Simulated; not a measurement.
**Nb(100) with 4 layers of random Nb-Au, 2x2: scattering by chemical disorder**

How strongly does chemical disorder scatter in Nb(100) with 4 layers of random Nb-Au, 2x2?

Method: plane-wave DFT, PBE, PAW files; ballistic transport by layer matching (Landauer), zero bias; PAW set soft_1.

### Step 1. Set-up

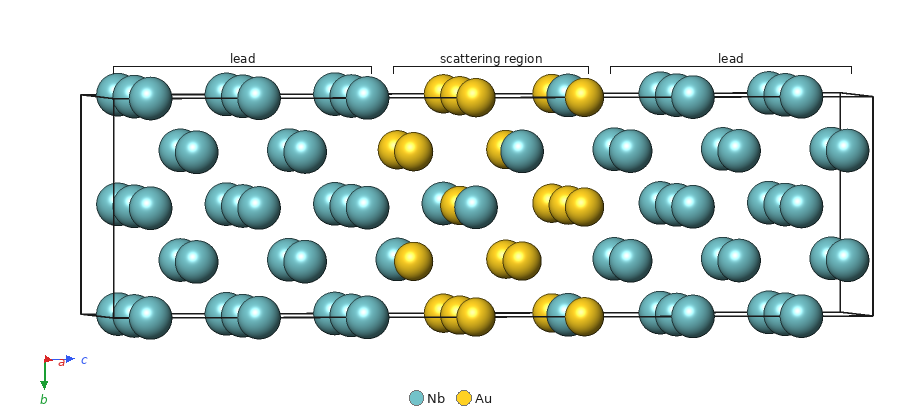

Start, viewed from the side, with the c axis across the page; niobium teal, gold yellow. Some periodic images of atoms are drawn too.

The cell holds 56 atoms: 44 Nb and 12 Au. Cell: a = 6.613 Å, b = 6.613 Å, c = 23.144 Å, α = 90.0°, β = 90.0°, γ = 90.0°. It derives from Nb. Regions: lead, 40 atoms (40 Nb); scattering region, 16 atoms (12 Au and 4 Nb). The structure is stacked along c, and the current runs across the ab planes.

### Step 2. With 4 alloy layers

In 4 layers a share of 0.75 of the sites is given to Au at random. The layers about the cell's end stay perfect and serve as the lead. Energies from -0.05 to 0.05 eV in steps of 0.05 eV are too few for the program's thermal sum, so it prints no conductance; for a metal the transmission near the Fermi level serves, at a fraction of the cost.

e

Input file input.yaml:

```yaml
crystal:
  lattice:
    - [6.6126, 0.0, 0.0]
    - [0.0, 6.6126, 0.0]
    - [0.0, 0.0, 23.1441]
  atoms:
    - { symbol: Nb, position: [0.0, 0.0, 0.0357142857] }
    - { symbol: Nb, position: [0.0, 0.5, 0.0357142857] }
    - { symbol: Nb, position: [0.5, 0.0, 0.0357142857] }
    - { symbol: Nb, position: [0.5, 0.5, 0.0357142857] }
    - { symbol: Nb, position: [0.25, 0.25, 0.1071428571] }
    - { symbol: Nb, position: [0.25, 0.75, 0.1071428571] }
    - { symbol: Nb, position: [0.75, 0.25, 0.1071428571] }
    - { symbol: Nb, position: [0.75, 0.75, 0.1071428571] }
    - { symbol: Nb, position: [0.0, 0.0, 0.1785714286] }
    - { symbol: Nb, position: [0.0, 0.5, 0.1785714286] }
    - { symbol: Nb, position: [0.5, 0.0, 0.1785714286] }
    - { symbol: Nb, position: [0.5, 0.5, 0.1785714286] }
    - { symbol: Nb, position: [0.25, 0.25, 0.25] }
    - { symbol: Nb, position: [0.25, 0.75, 0.25] }
    - { symbol: Nb, position: [0.75, 0.25, 0.25] }
    - { symbol: Nb, position: [0.75, 0.75, 0.25] }
    - { symbol: Nb, position: [0.0, 0.0, 0.3214285714] }
    - { symbol: Nb, position: [0.0, 0.5, 0.3214285714] }
    - { symbol: Nb, position: [0.5, 0.0, 0.3214285714] }
    - { symbol: Nb, position: [0.5, 0.5, 0.3214285714] }
    - { symbol: Au, position: [0.25, 0.25, 0.3928571429] }
    - { symbol: Nb, position: [0.25, 0.75, 0.3928571429] }
    - { symbol: Au, position: [0.75, 0.25, 0.3928571429] }
    - { symbol: Au, position: [0.75, 0.75, 0.3928571429] }
    - { symbol: Au, position: [0.0, 0.0, 0.4642857143] }
    - { symbol: Nb, position: [0.0, 0.5, 0.4642857143] }
    - { symbol: Au, position: [0.5, 0.0, 0.4642857143] }
    - { symbol: Au, position: [0.5, 0.5, 0.4642857143] }
    - { symbol: Au, position: [0.25, 0.25, 0.5357142857] }
    - { symbol: Au, position: [0.25, 0.75, 0.5357142857] }
    - { symbol: Nb, position: [0.75, 0.25, 0.5357142857] }
    - { symbol: Au, position: [0.75, 0.75, 0.5357142857] }
    - { symbol: Au, position: [0.0, 0.0, 0.6071428571] }
    - { symbol: Au, position: [0.0, 0.5, 0.6071428571] }
    - { symbol: Nb, position: [0.5, 0.0, 0.6071428571] }
    - { symbol: Au, position: [0.5, 0.5, 0.6071428571] }
    - { symbol: Nb, position: [0.25, 0.25, 0.6785714286] }
    - { symbol: Nb, position: [0.25, 0.75, 0.6785714286] }
    - { symbol: Nb, position: [0.75, 0.25, 0.6785714286] }
    - { symbol: Nb, position: [0.75, 0.75, 0.6785714286] }
    - { symbol: Nb, position: [0.0, 0.0, 0.75] }
    - { symbol: Nb, position: [0.0, 0.5, 0.75] }
    - { symbol: Nb, position: [0.5, 0.0, 0.75] }
    - { symbol: Nb, position: [0.5, 0.5, 0.75] }
    - { symbol: Nb, position: [0.25, 0.25, 0.8214285714] }
    - { symbol: Nb, position: [0.25, 0.75, 0.8214285714] }
    - { symbol: Nb, position: [0.75, 0.25, 0.8214285714] }
    - { symbol: Nb, position: [0.75, 0.75, 0.8214285714] }
    - { symbol: Nb, position: [0.0, 0.0, 0.8928571429] }
    - { symbol: Nb, position: [0.0, 0.5, 0.8928571429] }
    - { symbol: Nb, position: [0.5, 0.0, 0.8928571429] }
    - { symbol: Nb, position: [0.5, 0.5, 0.8928571429] }
    - { symbol: Nb, position: [0.25, 0.25, 0.9642857143] }
    - { symbol: Nb, position: [0.25, 0.75, 0.9642857143] }
    - { symbol: Nb, position: [0.75, 0.25, 0.9642857143] }
    - { symbol: Nb, position: [0.75, 0.75, 0.9642857143] }
kpoints:
  mp_grid: { grid: [4, 4, 1] }
hamiltonian:
  xc: pbe
  pseudopotentials: { kind: paw, paw: { folder: soft_1 } }
scf:
  occupations: { method: fermi_dirac, width: 0.1 }
output:
  transmission: { leads: [[0, 4]], kmesh: [8, 8], e_range: [-0.05, 0.05], de: 0.05 }
  write_potential: true
  write_density: true
  volumetric_format: npy
```

Run with:

```bash
$ dft run input.yaml --threads 4 --pin off --max-ram 15360MiB --backend cpu --events-out ev --progress --plain --runs-dir out
```

Then come: with 8 alloy layers; with 12 alloy layers; the fit.

**Question.** What will these runs give for the resistivity from the slope?

The slope gives 162 µΩ cm. The points scatter by 0.16 fΩ m² about the line, with one random draw a length in a 2x2 cell, so the slope is a rough value. Read with a model of isotropic scattering on a spherical Fermi surface and the lead's 1.9×10¹⁵ S/m², this slope means a mean free path near 2.4 Å (a rough figure, since the alloy's own channel count differs); over these lengths the model's slope is within 3 % of its bulk resistivity, though a free path of a few ångströms strains the picture.

- resistivity from the slope: 162 µΩ cm

The atoms sit on the host's lattice, so scattering by size misfit is left out. With 75 % of Au, whose own structure is another, this is a hypothetical phase. Spin-orbit coupling is left out, which matters for Au.

Wall times in the study that this comes from, which may hold more runs than are used here (SCF and transmission, PBE, k-mesh 4×4×1, cutoff 420 eV), all on 4 threads of Arm Neoverse V2, shared host:

| formula | atoms | wall time |
| --- | --- | --- |
| Nb11Au3 | 56 | 10 min |
| Nb2Au | 72 | 29 min |
| Nb13Au9 | 88 | 41 min |

[Logs are printed without paths, hosts, clocks, repeated set-up lines and the standing remarks that a program may print on its own settings, such as how far it seeks lower states.]

[Hosts, paths, dates, database ids (printed as entryN), source tags and the programs' standing remarks are cut or masked in the printed files.]
